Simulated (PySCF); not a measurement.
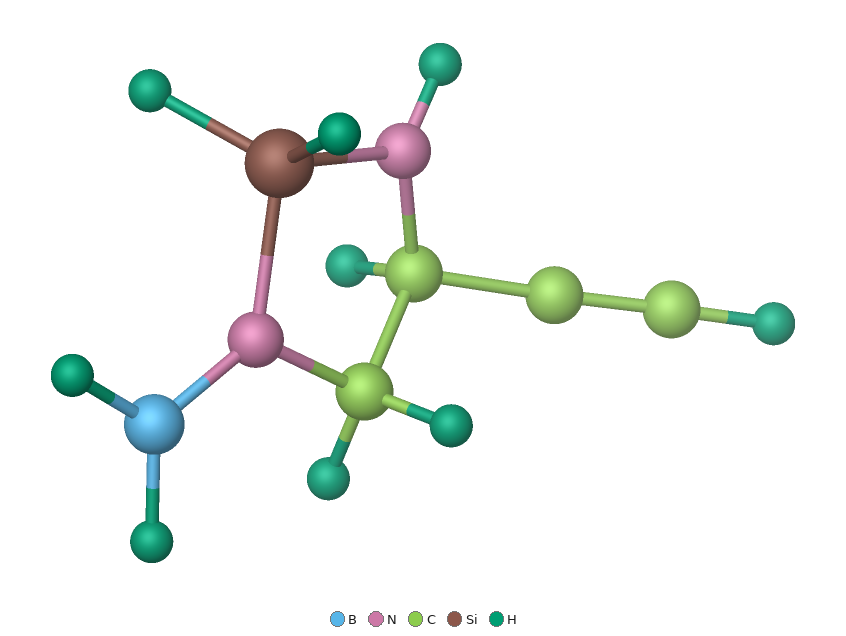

Computed geometry: GFN2-xTB optimisation. No frequency run is at hand to confirm it as a minimum. Method: B3LYP/def2-SVPD, gas phase (PySCF 2.14.0). Excitations: vertical, linear response.

Question: Estimate the mean static polarisability.

Answer: 98.0 bohr³.

Question: What is the lowest vertical singlet excitation?

Answer: 5.66 eV.

Question: Estimate the brightest of the 8 lowest singlets.

Answer: 6.68 eV.

Question: What is the LUMO energy (Kohn–Sham orbital)?

Answer: −0.41 eV.

The geometry is semi-empirical. Around B, Si such bond lengths and angles can be off by a tenth of an ångström or more and by several degrees, and values that hang on the shape move with them.

Time and hardware: the TDDFT B3LYP/def2-SVPD run behind this (17 atoms in its input) took 65 s of wall time on one thread of Arm Neoverse V1, with a peak memory of 0.94 GiB. The host was shared with other jobs.
